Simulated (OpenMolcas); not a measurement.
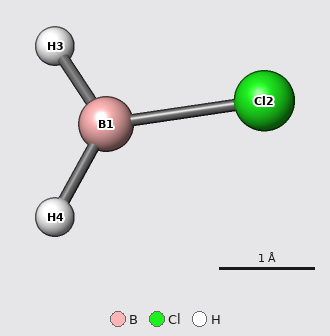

Fig. 1: The structure (ball-and-stick view, seen at a tilt; atoms are numbered from 1 in the order of the input).

Excited-state calculation of BH2Cl (part 1 of 4)

BH2Cl, computed with CASPT2/ANO-XS-VDZ, DKH2 (OpenMolcas 26.06).

Some settings of this run were made unusual or wrong on purpose. The geometry comes from this level: PBE0-D4/def2-TZVP.

## The program's output
```
--- Start Module: gateway ---

                                              &GATEWAY

                       available to each process: 1.9 GB of memory, 1 thread

++    Symmetry information:
      ---------------------

                    Character Table for C1

                             E
                    a        1  x, y, xy, Rz, z, xz, Ry, yz, Rx, I
--

++    Basis set information:
      ----------------------

      Basis set label: B.ANO-XS...3S2P.

      Electronic valence basis set:
      ------------------
      Associated Effective Charge   5.000000 au
      Associated Actual Charge      5.000000 au
      Nuclear Model: Finite nucleus - Gaussian distribution
        Gaussian exponent, Xi/bohr**(-2):  7.11787E+08

      Shell  nPrim  nBasis  Cartesian Spherical Contaminant
         s       8       3        X
         p       4       2        X

      Basis set label: CL.ANO-XS...4S3P.

      Electronic valence basis set:
      ------------------
      Associated Effective Charge  17.000000 au
      Associated Actual Charge     17.000000 au
      Nuclear Model: Finite nucleus - Gaussian distribution
        Gaussian exponent, Xi/bohr**(-2):  3.84638E+08

      Shell  nPrim  nBasis  Cartesian Spherical Contaminant
         s      11       4        X
         p       7       3        X

      Basis set label: H.ANO-XS...2S.

      Electronic valence basis set:
      ------------------
      Associated Effective Charge   1.000000 au
      Associated Actual Charge      1.000000 au
      Nuclear Model: Finite nucleus - Gaussian distribution
        Gaussian exponent, Xi/bohr**(-2):  2.12482E+09

      Shell  nPrim  nBasis  Cartesian Spherical Contaminant
         s       4       2        X
--

++    Molecular structure info:
      -------------------------

                    ************************************************
                    **** Cartesian Coordinates / bohr, angstrom ****
                    ************************************************

     Center  Label                x              y              z                     x              y              z
        1      B1              -0.220531       0.041007      -0.142296             -0.116700       0.021700      -0.075300
        2      CL2              2.579476      -0.747009       1.362870              1.365000      -0.395300       0.721200
        3      H3              -2.090415      -1.057302       0.454290             -1.106200      -0.559500       0.240400
        4      H4              -0.163650       1.649353      -1.713226             -0.086600       0.872800      -0.906600

                    ***************************************
                    *    InterNuclear Distances / bohr    *
                    ***************************************

               1 B1            2 CL2           3 H3            4 H4
    1 B1       0.000000
    2 CL2      3.275139        0.000000
    3 H3       2.249147        4.767566        0.000000
    4 H4       2.248962        4.767563        3.966929        0.000000

                    *******************************************
                    *    InterNuclear Distances / angstrom    *
                    *******************************************

               1 B1            2 CL2           3 H3            4 H4
    1 B1       0.000000
    2 CL2      1.733129        0.000000
    3 H3       1.190198        2.522887        0.000000
    4 H4       1.190100        2.522886        2.099209        0.000000

                    **************************************
                    *    Valence Bond Angles / degree    *
                    **************************************
                          Atom centers                 Phi
                      3 H3       1 B1       4 H4       123.75
--

            Nuclear Potential Energy             37.78301597 au

--- Stop Module: gateway /rc=_RC_ALL_IS_WELL_ ---

--- Start Module: seward ---

                                              &SEWARD

                       available to each process: 1.9 GB of memory, 1 thread

               SEWARD will generate:
                  Multipole Moment integrals up to order  2
                  Kinetic Energy integrals
                  Nuclear Attraction integrals (finite nuclei - Gaussian type)
                  One-Electron Hamiltonian integrals
                  Velocity integrals
                  Relativistic Douglas-Kroll-Hess integrals:
                    - Parametrization         : EXP
                    - DKH order of Hamiltonian: 2
                    - DKH order of Properties : 0
                         - multipole moment operators
                         - electric potential operators
                         - contact operators
                  Orbital angular momentum around (  1.7815  -0.5224   0.9339 )
                  Velocity quadrupole around (  1.7815  -0.5224   0.9339 )
                  Two-Electron Repulsion integrals

                   Integrals are discarded if absolute value <: 1.00E-14
                   Integral cutoff threshold is set to       <: 1.00E-16

            Nuclear Potential Energy             37.78301597 au

      Basis set specifications :
      Symmetry species         a
      Basis functions           26

--- Stop Module: seward /rc=_RC_ALL_IS_WELL_ ---
--- Module seward spent 1 second ---

--- Start Module: rasscf ---

                                              &RASSCF

                       available to each process: 1.9 GB of memory, 1 thread

      Header of the ONEINT file:
      --------------------------

      OrdInt status: non-squared

      Cartesian coordinates in angstrom:
      -----------------------------------------------------
      No.  Label        X            Y            Z
      -----------------------------------------------------
       1   B1        -0.11670000   0.02170000  -0.07530000
       2   CL2        1.36500000  -0.39530000   0.72120000
       3   H3        -1.10620000  -0.55950000   0.24040000
       4   H4        -0.08660000   0.87280000  -0.90660000
      -----------------------------------------------------
      Nuclear repulsion energy =   37.78301597

++    Wave function specifications:
      -----------------------------

      Number of closed shell electrons          12
      Number of electrons in active shells      12
      Max number of holes in RAS1 space          0
      Max nr of electrons in RAS3 space          0
      Number of inactive orbitals                6
      Number of active orbitals                 10
      Number of secondary orbitals              10
      Spin quantum number                      0.0
      State symmetry                             1
--

++    Orbital specifications:
      -----------------------

      Symmetry species                           1
                                                 a
      Frozen orbitals                            0
      Inactive orbitals                          6
      Active orbitals                           10
      RAS1 orbitals                              0
      RAS2 orbitals                             10
      RAS3 orbitals                              0
      Secondary orbitals                        10
      Deleted orbitals                           0
      Number of basis functions                 26
--

++    CI expansion specifications:
      ----------------------------

      Number of CSFs                         13860
      Number of spin combinations            22155
      Number of determinants                 44100
      Number of root(s) required                 5
      Root chosen for geometry opt.              5
      CI roots used                              1     2     3     4     5
      weights                                0.200 0.200 0.200 0.200 0.200
      highest root included in the CI            5
      max. size of the explicit Hamiltonian    200
--

++    Optimization specifications:
      ----------------------------

      RASSCF algorithm: Conventional
      Maximum number of macro iterations       200
      Maximum number of SX iterations          100
      Threshold for RASSCF energy            1.000E-08
      Threshold for max MO rotation          1.000E-01
      Threshold for max BLB element          1.000E-04
      Level shift parameter                  5.000E-01
      Make Quasi-Newton update
--

      The MO-coefficients are taken from the file:
      step2.RasOrb
      Title: RASSCF average (pseudo-natural) orbitals

      Total molecular charge    0.00

      ************************************************************************************************************************
      *                                            Wave function control section                                             *
      ************************************************************************************************************************

                                         RASSCF iterations: Energy and convergence statistics
                                         ----------------------------------------------------

          iter iter root      energy       change     param      element    value   shift minimum  type update hh:mm:ss
 Nr of preliminary CI iterations:   5
        1   1    4    0  -486.56467385    0.00E+00   1.55E-04   10  21 1 -6.25E-05   0.07   0.00    SX    NO    0:00:01
        2   1    4    0  -486.56467387   -1.75E-08* -7.03E-05    8  23 1  7.97E-06   0.07   0.00    SX    NO    0:00:00
        3   1    3    0  -486.56467387   -1.26E-09  -3.53E-05   10  21 1 -3.81E-06   0.07   0.00    SX    NO    0:00:00
        4   6    4    0  -486.56467646   -2.59E-06*  1.14E-04   10  21 1  5.40E-05   0.07   0.00    SX    NO    0:00:01
        5   1    4    0  -486.56467648   -1.26E-08*  6.30E-05    2  25 1  6.88E-06   0.07   1.17    QN   YES    0:00:00
        6   3    3    0  -486.56467648   -2.51E-09   1.27E-04   10  21 1  7.50E-06   0.07   1.08    QN   YES    0:00:01
      Convergence after  6 iterations
        7   1    3    0  -486.56467648    6.26E-10   1.27E-04   10  21 1 -1.25E-05   0.07   1.08    QN   YES    0:00:00

      ************************************************************************************************************************
                                                      Wave function printout:
                       occupation of active orbitals, and spin coupling of open shells (u,d: Spin up or down)
      ************************************************************************************************************************

      Note: transformation to natural orbitals
      has been made, which may change the order of the CSFs.

      printout of CI-coefficients larger than  0.05 for root  1
      energy=    -486.779247
      conf/sym  1111111111     Coeff  Weight
             1  2222220000  -0.95507 0.91215
            15  2222200002   0.05220 0.00273
            16  2222u2d000  -0.20185 0.04074
            58  222u220d00   0.07680 0.00590
            64  222u2200d0   0.06229 0.00388
           160  2u222d0u0d   0.05265 0.00277

      printout of CI-coefficients larger than  0.05 for root  2
      energy=    -486.586606
      conf/sym  1111111111     Coeff  Weight
             2  22222ud000   0.79903 0.63845
            12  222220u00d  -0.06902 0.00476
            96  22u222d000  -0.54527 0.29732
           139  2u222dud00  -0.06975 0.00486
           145  2u222du0d0   0.05723 0.00327
           316  22u2d22000   0.05114 0.00261
           717  2ud222ud00   0.05179 0.00268
          1146  22uu22dd00   0.07471 0.00558

      printout of CI-coefficients larger than  0.05 for root  3
      energy=    -486.496724
      conf/sym  1111111111     Coeff  Weight
             1  2222220000  -0.18924 0.03581
            16  2222u2d000   0.93998 0.88356
            53  2222u0d002   0.05152 0.00265
            58  222u220d00   0.14151 0.02002
            64  222u2200d0   0.08347 0.00697
           216  2222022000  -0.07254 0.00526
           367  2u22d2ud00  -0.06606 0.00436
           966  222uu2dd00   0.07457 0.00556
          1073  2u22uddu0d  -0.05059 0.00256

      printout of CI-coefficients larger than  0.05 for root  4
      energy=    -486.492025
      conf/sym  1111111111     Coeff  Weight
             8  222220u0d0   0.05159 0.00266
            56  222u22d000   0.97158 0.94397
            93  222u20d002   0.05205 0.00271
           567  2u2d22ud00  -0.10261 0.01053
          1191  2u2u22dd00   0.07954 0.00633
          1208  2u2u2ddu0d  -0.05375 0.00289

      printout of CI-coefficients larger than  0.05 for root  5
      energy=    -486.468780
      conf/sym  1111111111     Coeff  Weight
             2  22222ud000  -0.51965 0.27004
            12  222220u00d   0.07160 0.00513
            17  2222ud2000  -0.15031 0.02259
            59  222u2dud00   0.09486 0.00900
            60  222u2udd00   0.08889 0.00790
            66  222u2ud0d0   0.07700 0.00593
            96  22u222d000  -0.79916 0.63866
           145  2u222du0d0  -0.06317 0.00399

      Natural orbitals and occupation numbers for root  1
      sym 1:   1.999430   1.980346   1.997939   1.976049   1.983966   1.978522   0.021146   0.025523   0.018977   0.018102

      Natural orbitals and occupation numbers for root  2
      sym 1:   1.999365   1.978214   1.963828   1.962738   1.994485   1.017179   1.005134   0.036404   0.022629   0.020024

      Natural orbitals and occupation numbers for root  3
      sym 1:   1.998230   1.975593   1.997317   1.954218   1.338504   1.976707   0.665915   0.051038   0.022195   0.020283

      Natural orbitals and occupation numbers for root  4
      sym 1:   1.997150   1.962371   1.998266   1.009061   1.995384   1.965271   1.002600   0.037279   0.009876   0.022743

      Natural orbitals and occupation numbers for root  5
      sym 1:   1.999176   1.975016   1.044449   1.953900   1.979686   1.941198   1.019528   0.042062   0.028399   0.016587

      ************************************************************************************************************************
      *                                                    Final results                                                     *
      ************************************************************************************************************************

++    Final optimization conditions:
      ------------------------------

      Average CI energy                            -486.56467648
      RASSCF energy for state  5                   -486.46878049
      Super-CI energy                                -0.00000000
      RASSCF energy change                            0.00000000
      Max change in MO coefficients               1.036E-04
      Max non-diagonal density matrix element     1.275E-04
      Maximum BLB matrix element                 -1.252E-05
      (orbital pair  10,  21 in symmetry   1)
      Norm of electronic gradient            2.961E-02
--

      Final state energy(ies):
      ------------------------

::    RASSCF root number  1 Total energy:   -486.77924728
::    RASSCF root number  2 Total energy:   -486.58660637
::    RASSCF root number  3 Total energy:   -486.49672354
::    RASSCF root number  4 Total energy:   -486.49202472
::    RASSCF root number  5 Total energy:   -486.46878049
      Von Neumann Entropy (Root   1) =  0.33499

      Mulliken population analysis for root number:  1
      -----------------------------------------------

++    Molecular charges:
      ------------------

      Mulliken charges per centre
      ---------------------------

                B1      CL2     H3      H4
      Total    5.0280 17.0719  0.9501  0.9500

      N-E     -0.0280 -0.0719  0.0499  0.0500

      Total electronic charge=   24.000000

      Total            charge=   -0.000000
--

      Expectation values of various properties for root number:  1
      -----------------------------------------------------------

++    Molecular properties:
      ---------------------

      Charge (e):
                      =   -0.0000
      Dipole Moment (debye):
      Origin of the operator (angstrom)=    0.9427   -0.2765    0.4942
                   X= -6.0956E-01               Y=  1.7169E-01               Z= -3.2783E-01           Total=  7.1310E-01
      Quadrupole Moment (debye*angstrom):
      Origin of the operator (angstrom)=    0.9427   -0.2765    0.4942
                  XX= -2.0183E+01              XY= -3.2498E-01              XZ= -1.6120E-02              YY= -1.9765E+01
                  YZ=  7.7938E-01              ZZ= -1.9662E+01
      In traceless form (debye*angstrom)
                  XX= -4.6964E-01              XY= -4.8747E-01              XZ= -2.4179E-02              YY=  1.5711E-01
                  YZ=  1.1691E+00              ZZ=  3.1252E-01
--

      LoProp population analysis for root number:  1
      -----------------------------------------------

++    LoProp analysis:
      ----------------

++    Static properties:
      ------------------
```

Time and hardware: the OpenMolcas run behind this (4 atoms in its input) took 45 s of wall time on one thread of AMD EPYC 7R43 (Zen 3). Command: `pymolcas step14.input > step14.log`. The host was shared with other jobs, which can slow a run.
